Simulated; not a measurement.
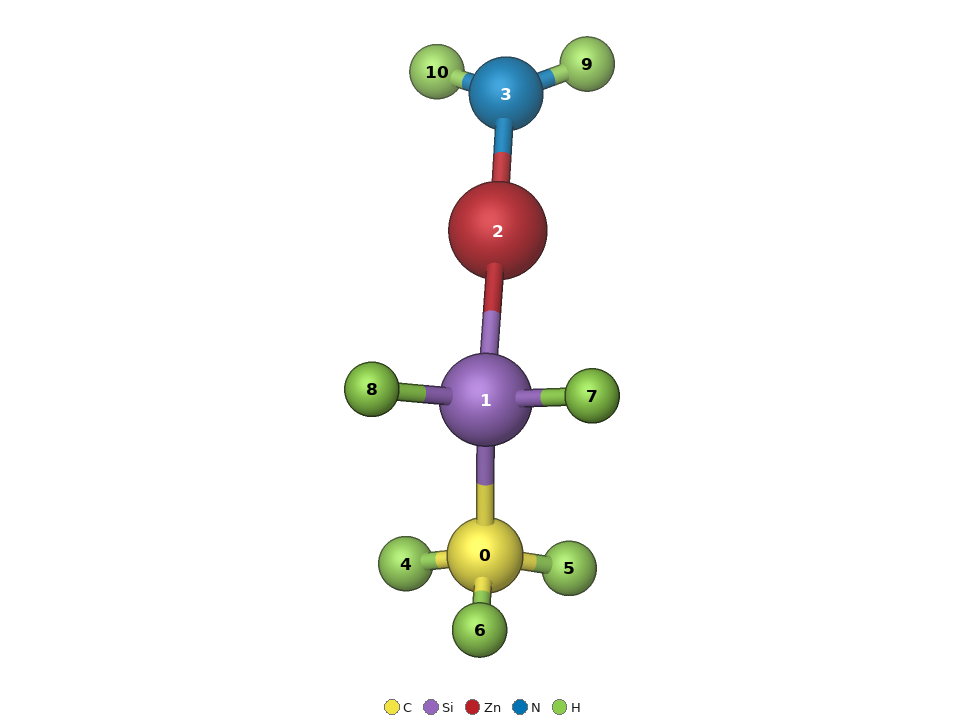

The structure as it stands in the input. Atoms are numbered from 0, in the order of the input.

Input:

```yaml
crystal:
  periodic: [false, false, false]
  atoms:
    - {symbol: C, position_ang: [-1.351997, 1.628684, 0.168625]}
    - {symbol: Si, position_ang: [0.362797, 1.075323, -0.385215]}
    - {symbol: Zn, position_ang: [0.784069, -1.214489, -0.043390]}
    - {symbol: N, position_ang: [1.198268, -2.977139, 0.173333]}
    - {symbol: H, position_ang: [-2.130897, 1.090473, -0.375797]}
    - {symbol: H, position_ang: [-1.497239, 1.441689, 1.234767]}
    - {symbol: H, position_ang: [-1.488122, 2.697495, -0.011084]}
    - {symbol: H, position_ang: [1.384261, 1.888890, 0.341376]}
    - {symbol: H, position_ang: [0.530102, 1.413326, -1.831005]}
    - {symbol: H, position_ang: [1.494575, -3.344062, 1.064765]}
    - {symbol: H, position_ang: [0.714183, -3.700191, -0.336366]}
basis:
  gaussian: {orbitals: "6-31G*"}
hamiltonian: {xc: {name: r2SCAN}, dispersion: d3bjatm}
md: {timestep: 0.5 fs, n_steps: 30, ensemble: nve, temperature: 500, initial_velocities: maxwell_boltzmann, seed: 781}
```

It was started with:

```sh
dft run in.yaml --threads 4 --pin off --events-out ev --progress --plain --max-ram 10444MiB
```

What the program printed (its end):

```
mean field -58926.32771296 eV, -2165.5026017518 hartree, gradient 1.5e-5 eV, S^2 0.000000; 1 other end points of the search recorded, 0 dependent functions left out
the calculation of the forces begins
reference -58926.32772761 eV, -2165.5026022900 hartree; 32, 32 occupied and 67, 67 virtual orbitals, 1251 factors
md step    30: t =    15.00 fs  T =   272.4 K  F+E_penalty+E_count = -58926.38646938 eV  E_kin = 0.316945 eV  conserved = -58926.06952461 eV  (29 SCF iters)
Total energy: -58926.38648402 eV, -2165.5047615485 hartree
Atom 0 at    -1.366693     1.669369     0.158504 Å, force    -1.447260    -0.201259    -1.814067 eV/Å
Atom 1 at     0.364604     1.041769    -0.373178 Å, force    -0.212658    -0.149758    -0.239717 eV/Å
Atom 2 at     0.789143    -1.210243    -0.033846 Å, force    -0.095542    -0.073616     0.016190 eV/Å
Atom 3 at     1.198747    -2.963665     0.137583 Å, force    -0.291261     0.654413    -0.753228 eV/Å
Atom 4 at    -2.194219     0.928077    -0.287825 Å, force     1.635081     1.617063     1.168759 eV/Å
Atom 5 at    -1.374545     1.669780     1.236399 Å, force    -0.421454    -0.232124     0.661076 eV/Å
Atom 6 at    -1.647736     2.738067    -0.159658 Å, force     0.560683    -1.476558     0.183210 eV/Å
Atom 7 at     1.435164     1.867474     0.279173 Å, force    -0.077239     0.091173    -0.099672 eV/Å
Atom 8 at     0.475117     1.227953    -1.862719 Å, force     0.109111     0.138107     0.080534 eV/Å
Atom 9 at     1.278684    -3.310596     1.082911 Å, force    -0.072872    -0.584218    -0.040981 eV/Å
Atom 10 at     0.823373    -3.645642    -0.538669 Å, force     0.313411     0.216777     0.837895 eV/Å
Dipole moment:    -0.223218    -0.170095     0.151947 e Å
```

The run converged.

Time and hardware: the run behind this (11 atoms in its input) took 1.8 min of wall time on 4 threads of Intel Xeon at 2.5 GHz. The host was shared, and the program was a development build.
